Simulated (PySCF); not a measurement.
```xyz
14
charge 0, multiplicity 1
C    -2.9703    0.3174   -0.5545
C    -2.2632   -0.2323    0.2374
C    -1.2479   -0.7952    1.0779
C     0.1297   -0.1985    1.0928
O     0.5336    0.8925    1.4753
O     1.0464   -1.1232    0.4643
C     2.3427   -0.6839    0.5046
C     3.2976   -1.3265   -0.2113
H    -3.7738    0.6761   -1.1961
H    -1.6845   -0.6729    2.1067
H    -1.1259   -1.8231    0.7291
H     2.5575    0.1184    1.1125
H     4.2849   -0.9608    0.0772
H     3.0367   -2.0339   -1.0168
```

Geometry: a frame of a GFN2-xTB molecular-dynamics simulation, not a minimum.

What structure does this define?

The molecule is C₆H₆O₂. SMILES: `C#CCC(=O)OC=C`. It has no ring. Among its groups: ester, alkene, alkyne. Coordination, clear cases only: 1 C tetrahedral; 3 C trigonal planar; 1 O bent.

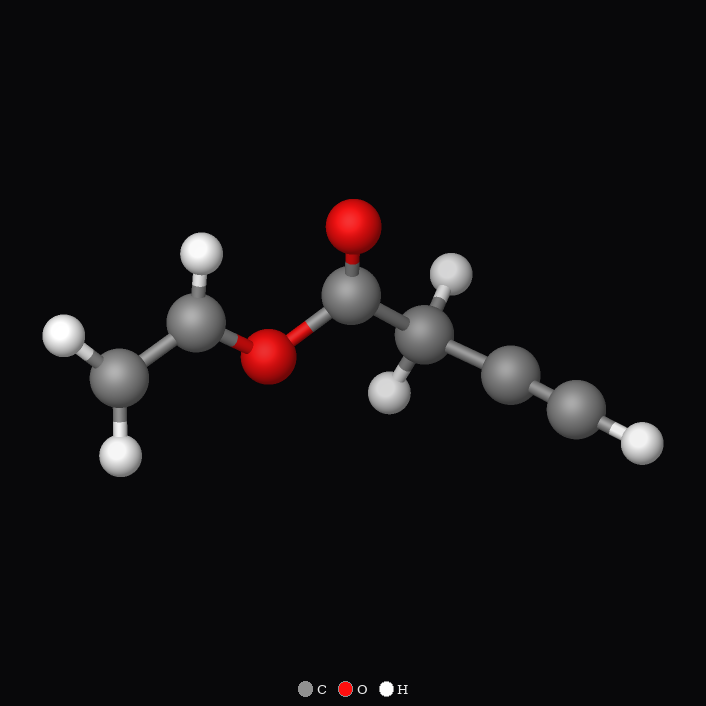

Run time: the PBE0/pcSseg-1 NMR shielding run behind this (14 atoms in its input) took 32 s on one thread of Arm Neoverse N1, with a peak memory of 0.78 GiB. The host was shared, so the time is rough.
